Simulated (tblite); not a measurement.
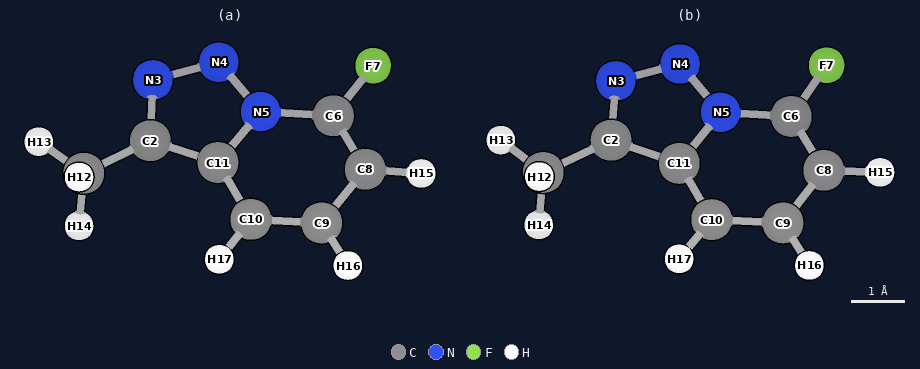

The structure of C₇H₆FN₃ before (left) and after (right) a relaxation, at one scale.

A ball-and-stick model, seen at a tilt.

Computed with GFN2-xTB geometry optimisation, gas phase (tblite). 

Summarise the run.

After 27 geometry steps the energy has fallen by 0.230 eV. The atom that moves furthest after the best rigid fit is the F atom (0.13 Å). By element the largest moves are F 0.13 Å, N 0.06 Å, H 0.06 Å, C 0.04 Å. Near-neighbour distances that change, for instance: C–C 1.462 → 1.415 Å, C–N 1.395 → 1.355 Å, N–N 1.367 → 1.329 Å, N–N 1.322 → 1.286 Å. Among the angles between lasting bonds that change: N–C–F 120.4° → 116.5°, F–C–C 119.3° → 122.6°, H–C–H 106.8° → 109.3°.

Run time: the GFN2-xTB geometry optimisation behind this (17 atoms in its input) took 0.14 s (wall time) on one thread of Arm Neoverse V2, with a peak memory of 0.23 GiB. The host was shared with other jobs.
